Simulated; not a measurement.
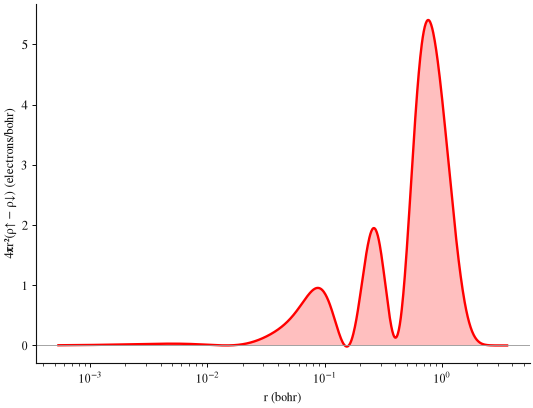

System: the Np¹⁷⁺ ion, configuration [Xe] 4f14 5d7 6s1 (high spin). Theory: scalar-relativistic Kohn-Sham, PBE, spin-polarised, spherical densities, finite nucleus (computed with the in-house radial solver).

The plot shows the radial spin density.

What does the plot show?

The curve integrates to 4 unpaired electrons, held by 5d (+3) and 6s (+1). Its largest value, 5.41 electrons/bohr, lies near r = 0.77 bohr. Regions of the opposite sign are negligible.

The run behind this needed 0.29 s of wall time on one thread (processor not recorded).
